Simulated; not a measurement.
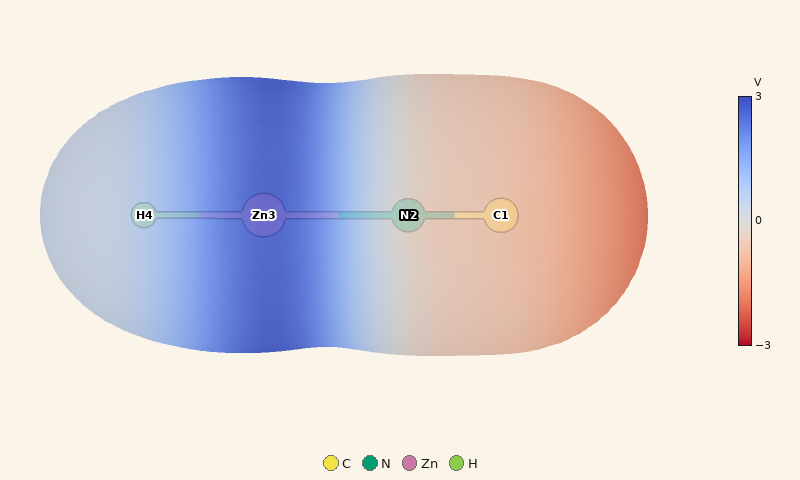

Figure. CHNZn (SMILES [C-]#[N+][ZnH]). The electrostatic potential painted on the density surface at 0.002 e/bohr³, seen across its widest extent; the colour scale runs from red (negative) to blue (positive).

Geometry: PBE0-D4/def2-TZVP.

Computed with isolated molecule in a Gaussian basis; Kohn-Sham density functional theory, functional PBE0.

Q: Where is the surface potential most negative and most positive?

A: The most negative region (about −2.0 V) lies over C1, the most positive (about +2.7 V) over Zn3.

Time and hardware: the run behind this (4 atoms in its input) took 2.1 s (wall time) on 2 threads of Arm Neoverse V1. The host was shared with other jobs. The program was a development build.
